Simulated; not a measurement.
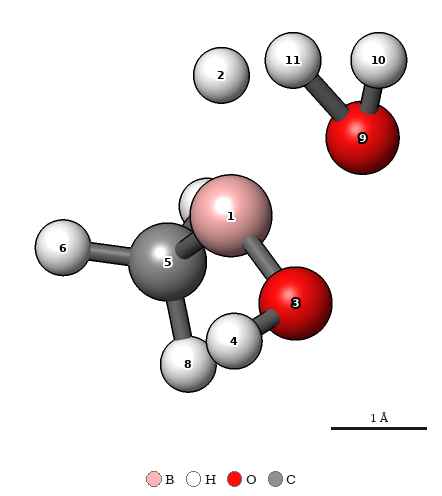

**Figure 1.** The starting structure (ball-and-stick view, seen at a tilt; atoms are numbered from 1 in the order of the input).

# Run report: CH$_{7}$BO$_{2}$, geometry relaxation (part 1 of 2)

System: CH$_{7}$BO$_{2}$.
Method: RKS PBE/6-31G*.

The input holds or restrains some coordinates. It belongs to a series of runs on one base structure; here: pulled along the bonds that form and break, towards end A. Figures and captions count atoms from 1; the log counts them from 0 in places.

### Input
```yaml
crystal:
  periodic: [false, false, false]
  atoms:
    - { symbol: B, position_ang: [0.0, 0.0, 0.0] }
    - { symbol: H, position_ang: [0.0, 0.0, 1.54] }
    - { symbol: O, position_ang: [1.2211, 0.0, -0.705] }
    - { symbol: H, position_ang: [1.5209, -0.9519, -0.8599] }
    - { symbol: C, position_ang: [-1.3856, 0.0, -0.8] }
    - { symbol: H, position_ang: [-1.9458, -0.9305, -0.5708] }
    - { symbol: H, position_ang: [-1.9898, 0.8797, -0.4946] }
    - { symbol: H, position_ang: [-1.1839, 0.0508, -1.8903] }
    - { symbol: O, position_ang: [0.0766, 1.621, 0.5392] }
    - { symbol: H, position_ang: [0.4753, 1.6492, 1.4668] }
    - { symbol: H, position_ang: [0.0407, 0.8604, 1.537] }
basis:
  gaussian: { orbitals: "6-31G*" }
hamiltonian:
  xc: pbe
relax:
  f_tol: 0.15
  max_steps: 25
  restrain:
    - { distance: [0, 8], at: 2.61, k: 30.0 }
    - { distance: [10, 1], at: 1.86, k: 30.0 }
    - { distance: [0, 1], at: 1.19, k: 30.0 }
    - { distance: [10, 8], at: 1.01, k: 30.0 }
output:
  orbitals: {}
```

Machine: 1 thread of Arm Neoverse V1, 24 GiB of memory available, shared host.

Launch command:
```bash
dft run input.yaml --threads 1 --pin off --max-ram 2048MiB --backend cpu --events-out ev --progress --plain --runs-dir out
```

### Output
```
The last accepted step is kept in [file] (removed where the run ends without a failure and the disk answers)
Engine: dft, aarch64-unknown-linux-gnu
Functional definition: PBE
  parameter kappa = 0.804
  parameter beta = 0.06672455060314922
  exchange = pbe_x(kappa = kappa, mu = beta*pi^2/3)
  correlation = pbe_c(beta = beta)
902 factors; their error is unknown
mean field evaluation 1: about -5898.5921 eV, gradient 7.9e1 eV
mean field evaluation 2: about -5846.3129 eV, gradient 1.7e2 eV
mean field evaluation 4: about -5910.2932 eV, gradient 1.2e1 eV
mean field evaluation 8: about -5910.6474 eV, gradient 3.2e-1 eV
mean field evaluation 16: about -5910.5973 eV, gradient 1.9e-3 eV
mean field -5910.59727999 eV, -217.2104436928 hartree, gradient 6.2e-6 eV, S^2 0.000000; 0 other end points of the search recorded, 0 dependent functions left out
the calculation of the forces begins
reference -5910.59730175 eV, -217.2104444927 hartree; 17, 17 occupied and 57, 57 virtual orbitals, 902 factors
relax step   1: F+E_penalty+E_count = -5910.59727999 eV  Δ(F+E_penalty+E_count) = +0.000e0 eV  max|allowed force component| = 3.969e0 eV/Å  E_restraint = 29.84685333 eV  max|allowed force component, restraints' pulls added| = 3.365e1 eV/Å  Δτ_max = 0.0000 Å  (29 SCF iters, accepted)
  distance B 0 - O 8 = 1.7100 Å
  distance H 10 - H 1 = 0.8614 Å
  distance B 0 - H 1 = 1.5400 Å
  distance H 10 - O 8 = 1.2552 Å
these checks for a lower state are left out or cut short: starts, cluster_reference, orbital_swaps, neighbouring_geometries, increment
902 factors; their error is unknown
mean field -5910.85155168 eV, -217.2197880053 hartree, gradient 1.9e-5 eV, S^2 0.000000; 0 other end points of the search recorded, 0 dependent functions left out
[... from here on the field's lines of each further geometry are left out, up to the last ...]
relax step   2: F+E_penalty+E_count = -5910.85155168 eV  Δ(F+E_penalty+E_count) = -2.543e-1 eV  max|allowed force component| = 4.567e0 eV/Å  E_restraint = 15.46565924 eV  max|allowed force component, restraints' pulls added| = 2.148e1 eV/Å  Δτ_max = 0.1949 Å  (36 SCF iters, accepted)
relax step   3: F+E_penalty+E_count = -5911.25639219 eV  Δ(F+E_penalty+E_count) = -4.048e-1 eV  max|allowed force component| = 5.502e0 eV/Å  E_restraint = 4.86405349 eV  max|allowed force component, restraints' pulls added| = 1.159e1 eV/Å  Δτ_max = 0.1949 Å  (34 SCF iters, accepted)
relax step   4: F+E_penalty+E_count = -5912.52812483 eV  Δ(F+E_penalty+E_count) = -1.272e0 eV  max|allowed force component| = 4.003e0 eV/Å  E_restraint = 0.38638056 eV  max|allowed force component, restraints' pulls added| = 4.226e0 eV/Å  Δτ_max = 0.1924 Å  (35 SCF iters, accepted)
relax step   5: F+E_penalty+E_count = -5913.75485573 eV  Δ(F+E_penalty+E_count) = -1.227e0 eV  max|allowed force component| = 2.541e0 eV/Å  E_restraint = 0.03452936 eV  max|allowed force component, restraints' pulls added| = 2.582e0 eV/Å  Δτ_max = 0.1945 Å  (36 SCF iters, accepted)
relax step   6: F+E_penalty+E_count = -5914.28505921 eV  Δ(F+E_penalty+E_count) = -5.302e-1 eV  max|allowed force component| = 1.914e0 eV/Å  E_restraint = 0.08045410 eV  max|allowed force component, restraints' pulls added| = 3.414e0 eV/Å  Δτ_max = 0.1940 Å  (33 SCF iters, accepted)
relax step   7: F+E_penalty+E_count = -5914.59782183 eV  Δ(F+E_penalty+E_count) = -3.128e-1 eV  max|allowed force component| = 1.453e0 eV/Å  E_restraint = 0.02616317 eV  max|allowed force component, restraints' pulls added| = 1.519e0 eV/Å  Δτ_max = 0.2000 Å  (34 SCF iters, accepted)
relax step   8: F+E_penalty+E_count = -5914.80557563 eV  Δ(F+E_penalty+E_count) = -2.078e-1 eV  max|allowed force component| = 1.004e0 eV/Å  E_restraint = 0.01155781 eV  max|allowed force component, restraints' pulls added| = 1.004e0 eV/Å  Δτ_max = 0.2000 Å  (34 SCF iters, accepted)
relax step   9: F+E_penalty+E_count = -5914.90513667 eV  Δ(F+E_penalty+E_count) = -9.956e-2 eV  max|allowed force component| = 5.639e-1 eV/Å  E_restraint = 0.00913270 eV  max|allowed force component, restraints' pulls added| = 2.598e-1 eV/Å  Δτ_max = 0.2000 Å  (28 SCF iters, accepted)
relax step  10: F+E_penalty+E_count = -5914.92379122 eV  Δ(F+E_penalty+E_count) = -1.865e-2 eV  max|allowed force component| = 5.425e-1 eV/Å  E_restraint = 0.00857544 eV  max|allowed force component, restraints' pulls added| = 2.039e-1 eV/Å  Δτ_max = 0.1492 Å  (27 SCF iters, accepted)
the calculation of the forces begins
reference -5914.93133909 eV, -217.3697174270 hartree; 17, 17 occupied and 57, 57 virtual orbitals, 902 factors
relax step  11: F+E_penalty+E_count = -5914.93131598 eV  Δ(F+E_penalty+E_count) = -7.525e-3 eV  max|allowed force component| = 5.575e-1 eV/Å  E_restraint = 0.00802517 eV  max|allowed force component, restraints' pulls added| = 1.275e-1 eV/Å  Δτ_max = 0.1722 Å  (28 SCF iters, accepted)
```

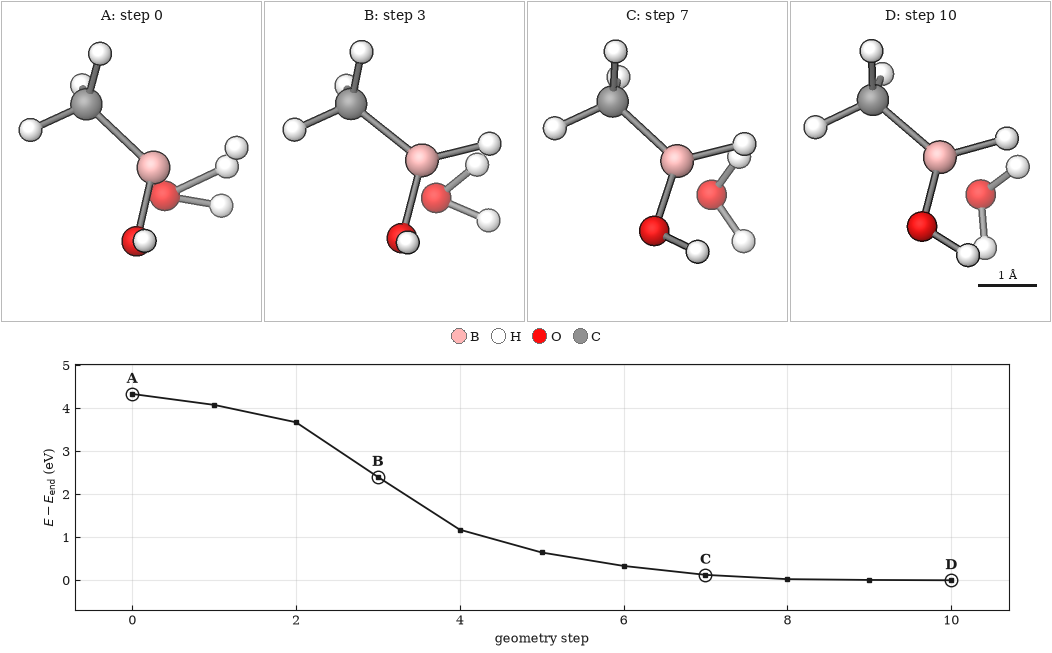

**Figure 2.** Frames of the restrained relaxation (ball-and-stick view, seen at a tilt) above the curves, on which the letters mark them (the first geometry is step 0 here and step 1 in the log).

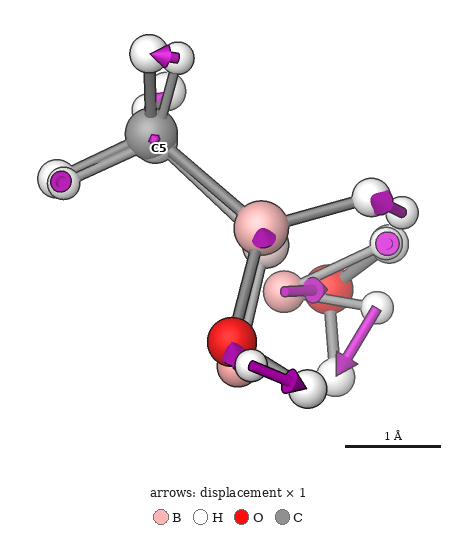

**Figure 3.** Start (faint) and end (solid) with the displacements as pink arrows, at true length (ball-and-stick view, seen at a tilt). The two geometries are laid on each other by the best rigid fit. The largest move after the best rigid fit is that of H10, 0.85 Å. By element the largest moves are H 0.85 Å, O 0.71 Å, B 0.33 Å, C 0.10 Å. Among the contacts that change: B1–H2 1.540 → 1.204 Å, O9–H11 1.255 → 0.993 Å, B1–O3 1.410 → 1.376 Å, O3–H4 1.010 → 0.977 Å. Among the angles that change: H10–O9–H11 45.4° → 102.5°, B1–C5–H8 109.5° → 113.2°, H6–C5–H7 109.4° → 106.2°. Over 10 geometry steps the energy falls by 4.334 eV. Largest force component: 4 eV/Å at the start, 0.56 eV/Å at the end. (Atoms are counted from 1 in the order of the input.)

```
  distance B 0 - O 8 = 2.6126 Å
  distance H 10 - H 1 = 1.8643 Å
  distance B 0 - H 1 = 1.2045 Å
  distance H 10 - O 8 = 0.9927 Å
902 factors; their error is unknown
mean field -5914.93131598 eV, -217.3697165776 hartree, gradient 1.6e-5 eV, S^2 0.000000; 1 other end points of the search recorded, 0 dependent functions left out
the calculation of the forces begins
reference -5914.93133909 eV, -217.3697174270 hartree; 17, 17 occupied and 57, 57 virtual orbitals, 902 factors
Total energy: -5914.93133909 eV, -217.3697174270 hartree
Atom 0 at    -0.104660    -0.304427    -0.078338 Å, force    -0.025035    -0.062084    -0.425858 eV/Å
Atom 1 at    -0.086006    -0.595394     1.090332 Å, force    -0.011253    -0.212378     0.404215 eV/Å
Atom 2 at     1.071056    -0.403066    -0.787018 Å, force     0.058573     0.127461    -0.047951 eV/Å
Atom 3 at     1.827341    -0.652217    -0.221564 Å, force    -0.071610    -0.036056     0.026533 eV/Å
Atom 4 at    -1.447332    -0.051622    -0.849709 Å, force    -0.068164    -0.076291    -0.000487 eV/Å
Atom 5 at    -2.039434    -0.988946    -0.898116 Å, force     0.057295     0.029718     0.010457 eV/Å
Atom 6 at    -2.079103     0.683422    -0.328239 Å, force    -0.032116     0.058489     0.066470 eV/Å
Atom 7 at    -1.294219     0.298808    -1.881719 Å, force     0.053307     0.002441    -0.072866 eV/Å
Atom 8 at     0.042452     2.006904     1.130812 Å, force    -0.034926    -0.408415     0.280786 eV/Å
Atom 9 at     0.997938     2.007886     0.919361 Å, force    -0.006243     0.019587    -0.003717 eV/Å
Atom 10 at    -0.058532     1.177351     1.666598 Å, force     0.080171     0.557530    -0.237581 eV/Å
Dipole moment:     0.436246    -0.222242     0.282280 e Å
```

### Trajectory as extended XYZ (Å, eV, eV/Å), 11 frames, from step=1 to step=11
```
11
Properties=species:S:1:pos:R:3:forces:R:3 step=1 energy=-5910.59728
B     0.0000    0.0000    0.0000    0.8466   3.9689  -0.3509
H     0.0000    0.0000    1.5400   -0.1260  -3.7232   0.4260
O     1.2211    0.0000   -0.7050    0.3685  -2.7080   1.0865
H     1.5209   -0.9519   -0.8599   -0.3365   1.1530  -0.2161
C    -1.3856    0.0000   -0.8000   -0.2210  -1.1688   0.8699
H    -1.9458   -0.9305   -0.5708   -0.3408   0.2198  -0.3520
H    -1.9898    0.8797   -0.4946    0.1382  -0.3371  -0.0202
H    -1.1839    0.0508   -1.8903    0.0306  -0.0872   0.3147
O     0.0766    1.6210    0.5392   -0.1146   2.4040  -0.2113
H     0.4753    1.6492    1.4668    2.3640   3.7292  -1.3574
H     0.0407    0.8604    1.5370   -2.6090  -3.4507  -0.1893
11
Properties=species:S:1:pos:R:3:forces:R:3 step=2 energy=-5910.85155
B    -0.0004   -0.0930    0.0183    0.3604   3.1485   0.2828
H    -0.0093   -0.1824    1.4721    0.0156  -1.3406  -1.1280
O     1.2188   -0.0201   -0.6903   -0.0269  -1.9117   0.8511
H     1.5226   -0.9494   -0.8649    0.0211   0.5928  -0.1099
C    -1.3852   -0.0106   -0.7926    0.1822  -0.7146   0.5637
H    -1.9518   -0.9308   -0.5744   -0.4780   0.0318  -0.2623
H    -1.9870    0.8756   -0.4937    0.1867  -0.3862   0.0479
H    -1.1833    0.0496   -1.8856   -0.0019  -0.0835   0.3861
O     0.0744    1.7541    0.5957   -0.8833  -0.1774   0.6071
H     0.5085    1.6974    1.4716    4.2119   4.5674   0.5403
H     0.0221    0.9883    1.5062   -3.5877  -3.7264  -1.7787
```

The PBE/6-31G* relaxation behind this (11 atoms in its input) took 30 s (wall time) on one thread of Arm Neoverse V1. The machine was shared with other jobs. The program was a development build.
